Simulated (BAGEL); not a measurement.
# C3H3NS (SMILES N#CCC=S) at HF/STO-3G (density fitting with qzvpp-jkfit)

Aim: the electronic atomisation energy of C3H3NS at HF/STO-3G (density fitting with qzvpp-jkfit), from 5 runs. 

The results are computed with BAGEL 1.2.2.

21 further runs of the same task are left out: 21 set aside as unsound or not needed.

**1. Starting point**

C3H3NS has 8 atoms, charge 0, and is taken as a singlet. As SMILES, `N#CCC=S`. The shape is that of a GFN2-xTB optimisation. This is one conformer, not always the lowest.

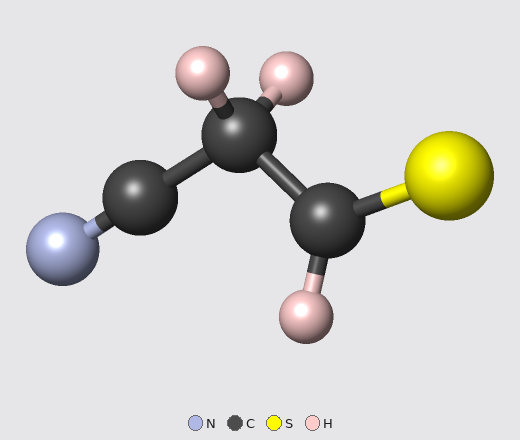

The structure, seen from a chosen angle (nitrogen light blue, carbon dark grey, sulfur yellow, hydrogen pink).

**2. A single-point energy at HF/STO-3G (density fitting with qzvpp-jkfit)**

File input.json:

```json
{ "bagel" : [

{
  "title" : "molecule",
  "basis" : "sto-3g",
  "df_basis" : "qzvpp-jkfit",
  "angstrom" : "true",
  "geometry" : [
    { "atom" : "N", "xyz" : [   -0.160460,   -1.990440,    1.575260 ] },
    { "atom" : "C", "xyz" : [    0.066690,   -1.006100,    1.042270 ] },
    { "atom" : "C", "xyz" : [    0.335160,    0.227250,    0.346470 ] },
    { "atom" : "C", "xyz" : [   -0.396660,    0.318820,   -0.956120 ] },
    { "atom" : "S", "xyz" : [   -0.319960,    1.608440,   -1.920380 ] },
    { "atom" : "H", "xyz" : [    1.413980,    0.309940,    0.167290 ] },
    { "atom" : "H", "xyz" : [    0.057540,    1.072220,    0.987230 ] },
    { "atom" : "H", "xyz" : [   -0.996300,   -0.540140,   -1.242010 ] }
  ]
},
{
  "title" : "hf"
},
{
  "title" : "print",
  "file" : "orbitals.molden",
  "orbitals" : "true"
}

]}
```

Run with:

```bash
$ BAGEL_NUM_THREADS=1 BAGEL input.json > input.out
```

The program printed:

```text
* using 1 threads per process

  ===============================================================
  ===============================================================

  *** Geometry ***

  { "atom" : "N", "xyz" : [     -0.303225,     -3.761386,      2.976810 ] },
  { "atom" : "C", "xyz" : [      0.126026,     -1.901253,      1.969605 ] },
  { "atom" : "C", "xyz" : [      0.633361,      0.429440,      0.654733 ] },
[... 4 lines of this table left out ...]
  { "atom" : "H", "xyz" : [     -1.882734,     -1.020717,     -2.347059 ] },

  Number of auxiliary basis functions:      484

  Since a DF basis is specified, we compute 2- and 3-index integrals:
    o Being stored without compression. Storage requirement is 0.004 GB

  Number of basis functions:       32
  Number of electrons      :       44

    * METHOD: MOLECULE                             0.17

  *** RHF ***

  === Nuclear Repulsion ===
   173.8167327279

      * DIIS with orbital gradients will be used.

  === RHF iteration (sto-3g) ===
      0       -560.54920771          0.02936829           0.02
      1       -560.60870534          0.02811494           0.02
      2       -560.79397825          0.00160524           0.02
[... 13 lines of this table left out ...]
     16       -560.79584765          0.00000000           0.02
    * SCF iteration converged.

    * Permanent dipole moment:
           (   -0.230269,    -0.750247,     0.338914) a.u.

    * METHOD: HF                                   0.40

    * METHOD: PRINT                                0.00

  ===============================================================
```

Run time: 0.7 s. Hardware: 1 thread of Arm Neoverse V1, shared host.

**3. The C atom at the same level**

File calc.json:

```json
{ "bagel": [

{
  "title": "molecule",
  "basis": "sto-3g",
  "df_basis": "qzvpp-jkfit",
  "angstrom": true,
  "geometry": [
    { "atom": "C", "xyz": [    0.000000,    0.000000,    0.000000 ] }
  ]
},
{ "title": "uhf", "nopen": 2 },
{ "title": "print", "file": "orbitals.molden", "orbitals": true }

]}
```

Run the same way, it converges to -37.19852 Eh (log not shown).

**4. The H atom**

File input.json:

```json
{ "bagel": [

{
  "title": "molecule",
  "basis": "sto-3g",
  "df_basis": "qzvpp-jkfit",
  "angstrom": true,
  "geometry": [
    { "atom": "H", "xyz": [    0.000000,    0.000000,    0.000000 ] }
  ]
},
{
  "title": "uhf",
  "nopen": 1
},
{
  "title": "print",
  "file": "orbitals.molden",
  "orbitals": true
}

]}
```

Run the same way, it converges to -0.46658 Eh (log not shown).

**5. The N atom at the same level**

File job.json:

```json
{ "bagel": [

{
  "title": "molecule",
  "basis": "sto-3g",
  "df_basis": "qzvpp-jkfit",
  "angstrom": true,
  "geometry": [
    { "atom": "N", "xyz": [    0.000000,    0.000000,    0.000000 ] }
  ]
},
{
  "title": "uhf",
  "nopen": 3
},
{
  "title": "print",
  "file": "orbitals.molden",
  "orbitals": true
}

]}
```

Run the same way, it converges to -53.71912 Eh (log not shown).

**6. The S atom**

File hf.json:

```json
{ "bagel": [

{
  "title": "molecule",
  "basis": "sto-3g",
  "df_basis": "qzvpp-jkfit",
  "angstrom": true,
  "geometry": [
    { "atom": "S", "xyz": [       0.000000,       0.000000,       0.000000 ] }
  ]
},

{ "title": "uhf", "nopen": 2 },

{ "title": "print", "file": "orbitals.molden", "orbitals": true }

]}
```

Run the same way, it converges to -393.13041 Eh (log not shown).

**7. Results**

Level: HF/STO-3G (density fitting with qzvpp-jkfit).

```
                     quantity          value
       molecule: total energy  -560.79585 Eh
      molecule: dipole moment         2.17 D
        molecule: HOMO energy       -7.00 eV
        molecule: LUMO energy        5.14 eV
      molecule: HOMO–LUMO gap       12.14 eV
         C atom: total energy   -37.19852 Eh
        C atom: dipole moment         0.00 D
                 C atom: ⟨S²⟩          2.000
         H atom: total energy    -0.46658 Eh
        H atom: dipole moment         0.00 D
                 H atom: ⟨S²⟩          0.750
         N atom: total energy   -53.71912 Eh
        N atom: dipole moment         0.00 D
                 N atom: ⟨S²⟩          3.750
         S atom: total energy  -393.13041 Eh
        S atom: dipole moment         0.00 D
                 S atom: ⟨S²⟩          2.000
electronic atomisation energy      25.878 eV
```

**Reading.** Taking the molecule apart into free atoms costs 25.88 eV (2497 kJ/mol), before zero-point energy and without spin-orbit coupling. Hartree–Fock lacks the correlation of the bonding pairs, which as a rule makes this value much too low; in minimal bases other errors can mask that. In a minimal basis such a difference can be off by several eV, whatever the method.
